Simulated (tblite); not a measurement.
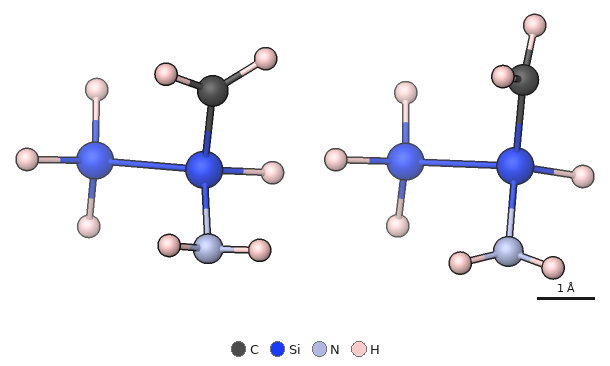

Two geometries of CH₈NSi₂ (multiplicity 2), drawn at one scale. One is the start of a relaxation, the other its converged end. A ball-and-stick model, seen from a free direction.

All numbers below come from GFN2-xTB geometry optimisation, gas phase in tblite 0.8.0. 

> Which of the two is the end point?

The right one is the relaxed one. The atom that moves furthest after the best rigid fit is an H atom (0.99 Å). By element the largest moves are H 0.99 Å, C 0.22 Å, Si 0.15 Å, N 0.11 Å. Some distances before and after: C–Si 1.792 → 1.830 Å, N–Si 1.696 → 1.733 Å, H–Si 1.501 → 1.464 Å, C–H 1.093 → 1.077 Å. Among the angles between lasting bonds that change: C–Si–N 106.2° → 117.2°, N–Si–Si 114.2° → 104.1°, Si–N–H 108.5° → 117.6°. Among other motions, groups turn about C–Si by about 55°. After 76 geometry steps the energy has fallen by 0.441 eV. The run took 0.22 s on 1 thread of AMD EPYC 9R45 96-Core Processor (shared host).
